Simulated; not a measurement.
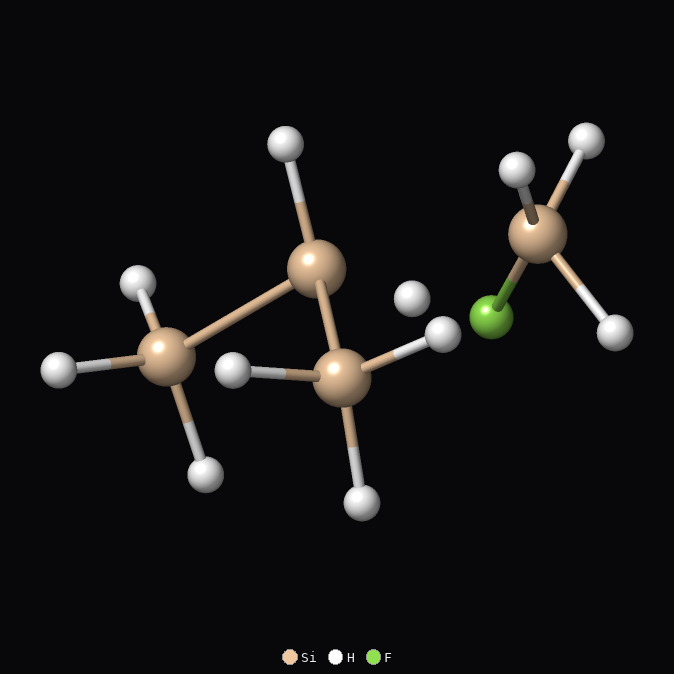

Sticks follow a distance rule. Harmonic vibrations computed with RKS PBE0-D4/def2-TZVP at a stationary point of the same level.

Minimum or transition state?

A first-order saddle point: one imaginary frequency, 1101i cm⁻¹.

How many vibrational modes are there, and where do they lie?

42 modes: 1101i, 61, 72, 74, 82, 91, 100, 204, 238, 347, 412, 422, 451, 470, 480, 503, 564, 635, 670, 708, 727, 816, 853, 879, 912, 931, 935, 937, 938, 1003, 1045, 1467, 2112, 2209, 2215, 2218, 2226, 2228, 2235, 2237, 2245, 2272 cm⁻¹.

The PBE0-D4/def2-TZVP vibrational analysis behind this took 58 s of wall time on one NVIDIA H100 GPU, with 4 threads of AMD EPYC 7R13. Shared host and GPU; development build.
